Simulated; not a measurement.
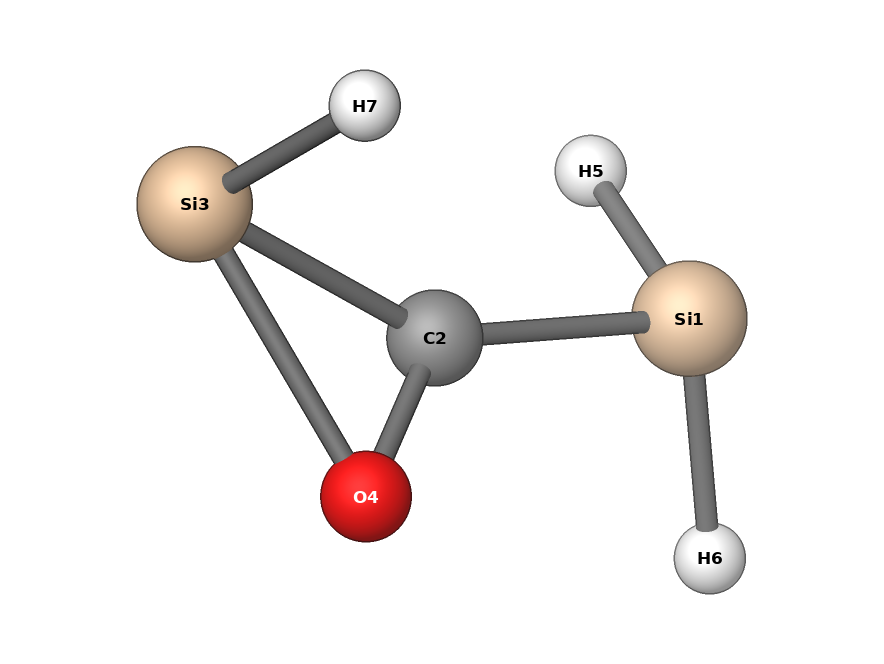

Numbered structure. State: charge −1, singlet. Computed geometry: PBE-D4/def2-SVPD optimisation. No frequency run is at hand to confirm it as a minimum.

Give the bond lengths.

| bond | length (Å) |
| --- | --- |
| Si1–C2 | 1.843 |
| Si1–H5 | 1.527 |
| Si1–H6 | 1.536 |
| C2–Si3 | 1.913 |
| C2–O4 | 1.305 |
| Si3–O4 | 1.972 |
| Si3–H7 | 1.563 |

Time and hardware: the calculation behind this (7 atoms in its input) needed 44 s (wall time) on 2 threads of Arm Neoverse V2. The host was shared with other jobs. The program was a development build.
